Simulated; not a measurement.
# A two-dimensional sheet of Nb₂CCl₂ of the M2XT2-fcc type: a line through a two-coordinate scan

One line of a two-coordinate grid on a two-dimensional sheet of Nb₂CCl₂ of the M2XT2-fcc type (5 atoms in the cell): lattice constant a of the sheet (both vectors scaled alike) is varied, at thickness: height of Cl4 above Cl5, all heights scaled alike = 5.612 Å.

Computed with an electronic-structure code (DFT PBE+D3(BJ), scalar-relativistic, plane waves, PAW, unless a step's input says otherwise).

18 further runs of the same task are left out: 18 set aside as unsound or not needed.

## 1. The system as given

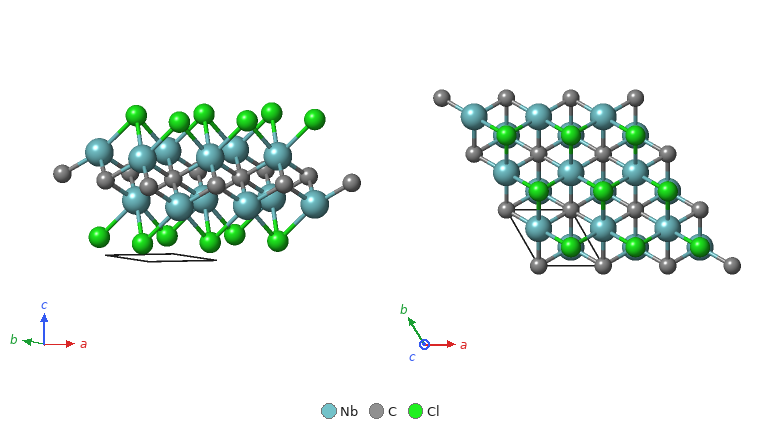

Start, viewed from the side (left, normal up) and from above (right); niobium teal, carbon grey, chlorine green; 3×3 surface cells (two deep in side views), with atoms on the cell's edges repeated; the outline under the slab is one cell, and the vacuum is left out.

Structure file:

```
CELL_PARAMETERS angstrom
3.09500 0.00000 0.00000
-1.54750 2.68035 0.00000
0.00000 0.00000 35.88908
ATOMIC_POSITIONS crystal
Nb 0.33333 0.66667 0.50306
Nb 0.66667 0.33333 0.44430
C 0.00000 0.00000 0.47368
Cl 0.66667 0.33333 0.55187
Cl 0.33333 0.66667 0.39550
```

This is the geometry of the first run shown, built on a cell relaxed beforehand with the same method.

## 2. The scan

Atoms count from 1 in the order of the input.

The lattice constant and the thickness of a sheet are varied, nothing relaxed.

The axes are (1) lattice constant a of the sheet (both vectors scaled alike): 7 values from 3.095 to 3.490 Å; (2) thickness: height of Cl4 above Cl5, all heights scaled alike: 7 values from 5.312 to 6.211 Å.

Nothing else is relaxed. Points are written as (first, second).

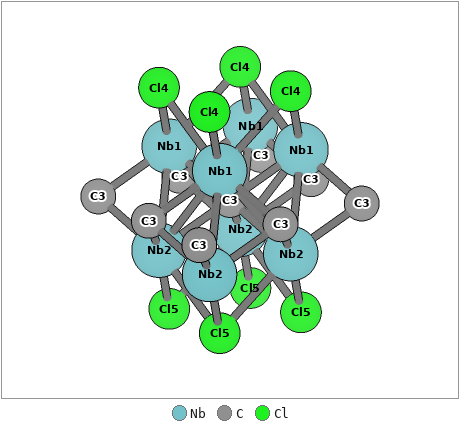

The geometry at (3.095 Å, 5.612 Å).

## 3. Grid point (3.095 Å, 5.612 Å)

Along c the cell is not periodic, so the sheet has no images above or below.

The input, input.yaml:

```yaml
crystal:
  lattice:
    - [3.095, 0.0, 0.0]
    - [-1.5475, 2.6803486247, 0.0]
    - [0.0, 0.0, 35.8890763664]
  atoms:
    - { symbol: Nb, position: [0.3333333333, 0.6666666667, 0.5030637268] }
    - { symbol: Nb, position: [0.6666666667, 0.3333333333, 0.4442997454] }
    - { symbol: C, position: [0.0, 0.0, 0.4736817361] }
    - { symbol: Cl, position: [0.6666666667, 0.3333333333, 0.5518670862] }
    - { symbol: Cl, position: [0.3333333333, 0.6666666667, 0.395496386] }
  periodic: [true, true, false]
basis:
  ecutwfc: 420
kpoints:
  mp_grid: { grid: [12, 12, 1] }
hamiltonian:
  xc: pbe
  dispersion: d3bj
scf:
  occupations: { method: gaussian, width: 0.1 }
output:
  forces: true
  stress: true
  eigenvalues: true
```

On the command line:

```console
$ dft run input.yaml --threads 1 --pin off --max-ram 3072MiB --backend cpu --events-out ev --progress --plain --runs-dir out
```

What it wrote, cut to the lines that bear on the results:

```text
Warning: RAYON_NUM_THREADS=1 ignored (pool sized by the plan → 1); use --threads N
[...]
Pseudopotentials: kind: paw
Pseudopotential: Nb, paw, valence charge 13, recommended cutoff 420 eV (normal), Nb.paw
Pseudopotential: C, paw, valence charge 4, recommended cutoff 420 eV (normal), C.paw
Pseudopotential: Cl, paw, valence charge 7, recommended cutoff 420 eV (normal), Cl.paw
Functional definition: PBE
[...]
Crystal: 5 atoms, lattice volume = 297.724 Å³
Basis set: ecut = 420 eV, 5783 PW (Γ), exchange–correlation on 48×48×480 points (8 copies of the dense FFT grid, shifted against one another)
Bands: 27, of which v1, the nominal top of the filled ones, is band 22 counted from 1 (21 counted from 0)
Symmetry: 12 space group operations
Space group: P-3m1 (ITA 164), of the structure as read, at distance tolerance 6.7e-5 Å
k-points: 19 of 144
[...]
SCF iter   1: F=—  HF=-11520.268402 eV  |F-HF|=—  |Δ(HF+E_count)|=         —  Δρ=4.46e-3  dr2=4.51e-1  ethr=1.77e-3  ⟨swp⟩=15.1  Hψ=4417  notcnv=0
[...]
SCF iter   8: F=-11520.198513 eV  HF=-11520.198513 eV  |F-HF|=4.63e-9  |Δ(HF+E_count)|=   4.15e-8  Δρ=4.21e-6  dr2=5.72e-8  ethr=2.27e-10  ⟨swp⟩=15.3  Hψ=4276  notcnv=0
[...]
SCF converged after 8 iterations
Free energy (F): -11520.198513 eV
[...]
E sigma→0 (E₀):  -11520.196022 eV
Entropy (-TS):   -0.004982 eV (-0.996 meV/atom)
Fermi energy:    -3.761113 eV
[...]
--- Forces (eV/Å), atoms counted from 1 ---
  atom   1  Nb     0.00000000     0.00000000     1.98425636
  atom   2  Nb    -0.00000000    -0.00000000    -1.98425636
  atom   3  C      0.00000000    -0.00000000     0.00000000
  atom   4  Cl    -0.00000000    -0.00000000     1.44234677
  atom   5  Cl     0.00000000     0.00000000    -1.44234677
[...]
--- 2D stress c σ (N/m, compression-positive) ---
       29.322568      -0.000000       0.000000
        0.000000      29.322568       0.000000
        0.000000       0.000000       0.000000
  P = ½ c Tr σ = 29.3226 N/m
--- Band table (eV; the first three rows and the last of 19) ---
[...]
```

It took 14 s on 1 thread of Arm Neoverse V1, shared host; peak memory 0.53 GiB.

This gives work function 3.76 eV.

## 4. The run at (3.160 Å, 5.612 Å)

input.yaml: that of step 3 with these lines changed.

```diff
@@ -2,4 +2,4 @@
   lattice:
-    - [3.095, 0.0, 0.0]
-    - [-1.5475, 2.6803486247, 0.0]
+    - [3.16, 0.0, 0.0]
+    - [-1.58, 2.736640276, 0.0]
     - [0.0, 0.0, 35.8890763664]
```

On the command line:

```console
$ dft run input.yaml --threads 1 --pin off --max-ram 3072MiB --backend cpu --events-out ev --progress --plain --runs-dir out
```

What it wrote, cut to the lines that bear on the results:

```text
[...]
SCF converged after 9 iterations
Free energy (F): -11520.723489 eV
[...]
E sigma→0 (E₀):  -11520.720997 eV
Entropy (-TS):   -0.004983 eV (-0.997 meV/atom)
Fermi energy:    -3.811829 eV
[...]
--- Forces (eV/Å), atoms counted from 1 ---
  atom   1  Nb    -0.00000000     0.00000000     1.41959828
  atom   2  Nb    -0.00000000    -0.00000000    -1.41959828
  atom   3  C      0.00000000     0.00000000     0.00000000
  atom   4  Cl     0.00000000    -0.00000000     1.07700401
  atom   5  Cl     0.00000000     0.00000000    -1.07700401
[...]
--- 2D stress c σ (N/m, compression-positive) ---
       18.800565       0.000000       0.000000
        0.000000      18.800565       0.000000
        0.000000       0.000000       0.000000
  P = ½ c Tr σ = 18.8006 N/m
--- Band table (eV; the first three rows and the last of 19) ---
[...]
```

It took 15 s on 1 thread of Arm Neoverse V1, shared host; peak memory 0.54 GiB.

Read from this run: work function 3.81 eV.

## 5. Point (3.226 Å, 5.612 Å)

input.yaml: that of step 4 with these lines changed.

```diff
@@ -2,4 +2,4 @@
   lattice:
-    - [3.16, 0.0, 0.0]
-    - [-1.58, 2.736640276, 0.0]
+    - [3.226, 0.0, 0.0]
+    - [-1.613, 2.7937979526, 0.0]
     - [0.0, 0.0, 35.8890763664]
@@ -25 +25,5 @@
   eigenvalues: true
+  write_density: true
+  write_potential: true
+  elf: true
+  volumetric_format: npy
```

On the command line:

```console
$ dft run input.yaml --threads 1 --pin off --max-ram 3072MiB --backend cpu --events-out ev --progress --plain --runs-dir out
```

What it wrote, cut to the lines that bear on the results:

```text
Warning: RAYON_NUM_THREADS=1 ignored (pool sized by the plan → 1); use --threads N
[...]
[... 5 set-up lines as earlier in the session ...]
[...]
Crystal: 5 atoms, lattice volume = 323.461 Å³
Basis set: ecut = 420 eV, 6443 PW (Γ), exchange–correlation on 48×48×480 points (8 copies of the dense FFT grid, shifted against one another)
Bands: 27, of which v1, the nominal top of the filled ones, is band 22 counted from 1 (21 counted from 0)
[... 1 set-up line as earlier in the session ...]
Space group: P-3m1 (ITA 164), of the structure as read, at distance tolerance 6.9e-5 Å
k-points: 19 of 144
[...]
SCF iter   1: F=—  HF=-11521.101029 eV  |F-HF|=—  |Δ(HF+E_count)|=         —  Δρ=4.00e-3  dr2=3.38e-1  ethr=1.77e-3  ⟨swp⟩=13.7  Hψ=4226  notcnv=0
[...]
SCF iter   7: F=-11521.047379 eV  HF=-11521.047379 eV  |F-HF|=7.77e-8  |Δ(HF+E_count)|=   3.42e-7  Δρ=3.07e-6  dr2=1.74e-8  ethr=2.27e-10  ⟨swp⟩=25.2  Hψ=6890  notcnv=0
[...]
WARN: The input density's exchange-correlation potential varies sharply where the density is thin. Do not read a vacuum level from v_tot or v_xc, or from such a field of the output density. On a cell that repeats whose density bears no net charge and no dipole along the vacuum's axis use [...]
SCF converged after 7 iterations
Free energy (F): -11521.047379 eV
[...]
E sigma→0 (E₀):  -11521.043986 eV
Entropy (-TS):   -0.006786 eV (-1.357 meV/atom)
Fermi energy:    -3.877342 eV
[...]
--- Forces (eV/Å), atoms counted from 1 ---
  atom   1  Nb     0.00000000     0.00000000     0.88075903
  atom   2  Nb    -0.00000000    -0.00000000    -0.88075903
  atom   3  C      0.00000000     0.00000000     0.00000000
  atom   4  Cl     0.00000000    -0.00000000     0.74619003
  atom   5  Cl    -0.00000000     0.00000000    -0.74619003
[...]
--- 2D stress c σ (N/m, compression-positive) ---
        9.974897       0.000000       0.000000
        0.000000       9.974897       0.000000
        0.000000       0.000000       0.000000
  P = ½ c Tr σ = 9.9749 N/m
--- Band table (eV; the first three rows and the last of 19) ---
[...]
```

Wall time 18 s (1 thread of Arm Neoverse V1, shared host); peak memory 0.53 GiB.

This gives work function 3.88 eV.

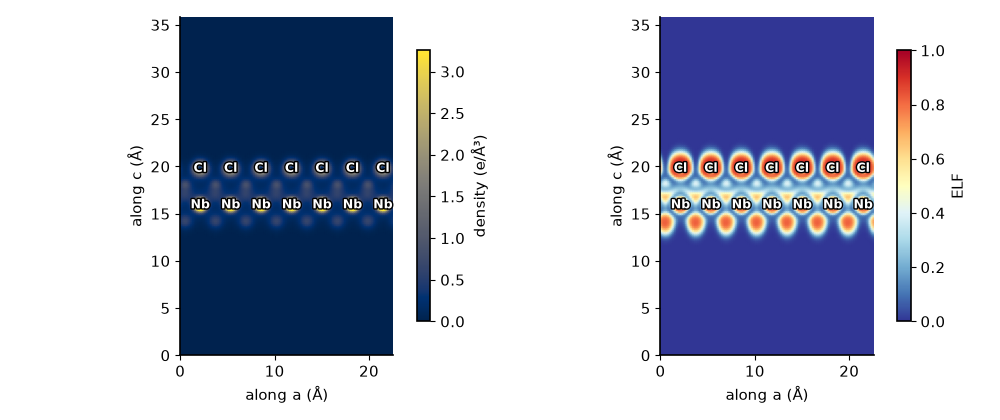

Density (left) and ELF (right) in a lattice plane of the grid's cell (edges 3.23 and 35.89 Å, at 0.333 of the third edge), which holds Nb and Cl. Only atoms in the plane are labelled; the density scale stops at 3.25 e/Å³. Both are smooth fields of the valence electrons: close to the nuclei they are not physical.

Outside the cores ELF peaks at 0.90 beside Cl, off the lines to its neighbours, 0.8 Å from Cl; 0.78 in the shell around C, 0.7 Å from C.

## 6. Point (3.358 Å, 5.612 Å)

input.yaml: that of step 5 with these lines changed.

```diff
@@ -2,4 +2,4 @@
   lattice:
-    - [3.226, 0.0, 0.0]
-    - [-1.613, 2.7937979526, 0.0]
+    - [3.358, 0.0, 0.0]
+    - [-1.679, 2.9081133059, 0.0]
     - [0.0, 0.0, 35.8890763664]
@@ -25,5 +25 @@
   eigenvalues: true
-  write_density: true
-  write_potential: true
-  elf: true
-  volumetric_format: npy
```

On the command line:

```console
$ dft run input.yaml --threads 1 --pin off --max-ram 3072MiB --backend cpu --events-out ev --progress --plain --runs-dir out
```

What it wrote, cut to the lines that bear on the results:

```text
Warning: RAYON_NUM_THREADS=1 ignored (pool sized by the plan → 1); use --threads N
[...]
[... 5 set-up lines as earlier in the session ...]
[...]
Crystal: 5 atoms, lattice volume = 350.473 Å³
Basis set: ecut = 420 eV, 6935 PW (Γ), exchange–correlation on 48×48×480 points (8 copies of the dense FFT grid, shifted against one another)
Bands: 27, of which v1, the nominal top of the filled ones, is band 22 counted from 1 (21 counted from 0)
[... 1 set-up line as earlier in the session ...]
Space group: P-3m1 (ITA 164), of the structure as read, at distance tolerance 7.1e-5 Å
k-points: 19 of 144
[...]
SCF iter   1: F=—  HF=-11521.222673 eV  |F-HF|=—  |Δ(HF+E_count)|=         —  Δρ=3.43e-3  dr2=2.32e-1  ethr=1.77e-3  ⟨swp⟩=11.9  Hψ=3858  notcnv=0
[...]
SCF iter   7: F=-11521.186703 eV  HF=-11521.186703 eV  |F-HF|=6.37e-8  |Δ(HF+E_count)|=   1.43e-7  Δρ=4.13e-6  dr2=5.90e-8  ethr=2.27e-10  ⟨swp⟩=12.8  Hψ=3768  notcnv=0
[...]
SCF converged after 7 iterations
Free energy (F): -11521.186703 eV
[...]
E sigma→0 (E₀):  -11521.182754 eV
Entropy (-TS):   -0.007898 eV (-1.580 meV/atom)
Fermi energy:    -4.078638 eV
[...]
--- Forces (eV/Å), atoms counted from 1 ---
  atom   1  Nb     0.00000000     0.00000000    -0.18372980
  atom   2  Nb    -0.00000000    -0.00000000     0.18372980
  atom   3  C      0.00000000    -0.00000000     0.00000000
  atom   4  Cl    -0.00000000    -0.00000000     0.19603638
  atom   5  Cl     0.00000000     0.00000000    -0.19603638
[...]
--- 2D stress c σ (N/m, compression-positive) ---
       -3.095325       0.000000       0.000000
        0.000000      -3.095325       0.000000
        0.000000       0.000000       0.000000
  P = ½ c Tr σ = -3.0953 N/m
--- Band table (eV; the first three rows and the last of 19) ---
[...]
```

Run time: 15 s. Hardware: 1 thread of Arm Neoverse V1, shared host; peak memory 0.55 GiB.

From the log: work function 4.08 eV.

## 7. The run at (3.424 Å, 5.612 Å)

input.yaml: that of step 6 with these lines changed.

```diff
@@ -2,4 +2,4 @@
   lattice:
-    - [3.358, 0.0, 0.0]
-    - [-1.679, 2.9081133059, 0.0]
+    - [3.424, 0.0, 0.0]
+    - [-1.712, 2.9652709826, 0.0]
     - [0.0, 0.0, 35.8890763664]
```

On the command line:

```console
$ dft run input.yaml --threads 1 --pin off --max-ram 3072MiB --backend cpu --events-out ev --progress --plain --runs-dir out
```

What it wrote, cut to the lines that bear on the results:

```text
[...]
SCF converged after 8 iterations
Free energy (F): -11521.051903 eV
[...]
E sigma→0 (E₀):  -11521.046331 eV
Entropy (-TS):   -0.011145 eV (-2.229 meV/atom)
Fermi energy:    -4.141436 eV
[...]
--- Forces (eV/Å), atoms counted from 1 ---
  atom   1  Nb     0.00000000     0.00000000    -0.72238763
  atom   2  Nb    -0.00000000    -0.00000000     0.72238763
  atom   3  C      0.00000000     0.00000000     0.00000000
  atom   4  Cl    -0.00000000    -0.00000000    -0.01207653
  atom   5  Cl     0.00000000     0.00000000     0.01207653
[...]
--- 2D stress c σ (N/m, compression-positive) ---
       -7.878467       0.000000       0.000000
        0.000000      -7.878467       0.000000
        0.000000       0.000000       0.000000
  P = ½ c Tr σ = -7.8785 N/m
--- Band table (eV; the first three rows and the last of 19) ---
[...]
```

Wall time 14 s (1 thread of Arm Neoverse V1, shared host); peak memory 0.56 GiB.

This gives work function 4.14 eV.

## 8. The run at (3.490 Å, 5.612 Å)

input.yaml: that of step 7 with these lines changed.

```diff
@@ -2,4 +2,4 @@
   lattice:
-    - [3.424, 0.0, 0.0]
-    - [-1.712, 2.9652709826, 0.0]
+    - [3.49, 0.0, 0.0]
+    - [-1.745, 3.0224286592, 0.0]
     - [0.0, 0.0, 35.8890763664]
```

On the command line:

```console
$ dft run input.yaml --threads 1 --pin off --max-ram 3072MiB --backend cpu --events-out ev --progress --plain --runs-dir out
```

What it wrote, cut to the lines that bear on the results:

```text
[...]
SCF converged after 7 iterations
Free energy (F): -11520.808784 eV
[...]
E sigma→0 (E₀):  -11520.799984 eV
Entropy (-TS):   -0.017599 eV (-3.520 meV/atom)
Fermi energy:    -4.211359 eV
[...]
--- Forces (eV/Å), atoms counted from 1 ---
  atom   1  Nb     0.00000000    -0.00000000    -1.29339372
  atom   2  Nb    -0.00000000     0.00000000     1.29339372
  atom   3  C     -0.00000000     0.00000000     0.00000000
  atom   4  Cl    -0.00000000     0.00000000    -0.19202584
  atom   5  Cl     0.00000000    -0.00000000     0.19202584
[...]
--- 2D stress c σ (N/m, compression-positive) ---
      -11.642437       0.000000       0.000000
        0.000000     -11.642437       0.000000
        0.000000       0.000000       0.000000
  P = ½ c Tr σ = -11.6424 N/m
--- Band table (eV; the first three rows and the last of 19) ---
[...]
```

Wall time 15 s (1 thread of Arm Neoverse V1, shared host); peak memory 0.57 GiB.

Read from this run: work function 4.21 eV.

## 9. The line in numbers

| lattice constant a of the sheet (both vectors scaled alike) (Å) | step | energy (meV/atom) | slope (meV/atom per Å) | work function of the top face (eV) |
| --- | --- | --- | --- | --- |
| 3.095 | 3 | 199 | −1962 | 3.76 |
| 3.160 | 4 | 94 | −1285 | 3.81 |
| 3.226 | 5 | 29 | −696 | 3.88 |
| 3.292 | – | 0 | −199 | 3.98 |
| 3.358 | 6 | 1.3 | 225 | 4.08 |
| 3.424 | 7 | 28 | 583 | 4.14 |
| 3.490 | 8 | 77 | 879 | 4.21 |

Energies count from the lowest point of the line. Rows without a step come from runs not printed here or follow by symmetry. Slopes come from the forces (and the stress, where the cell changes), not from differences of energies.

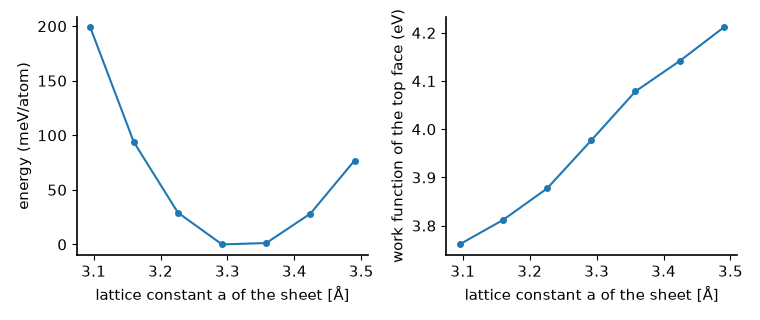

Energy and work function of the top face along the line.

**Reading.** Along the line the energy is lowest at 3.292 Å. Energies and slopes round the minimum, fitted together, put the minimum at 3.3217 Å, with a curvature of about 6500 meV/atom per Å². The highest point computed, at 3.095 Å, lies 199 meV/atom above the lowest. This is one cut through a surface in two coordinates; the map's lowest point lies off it.
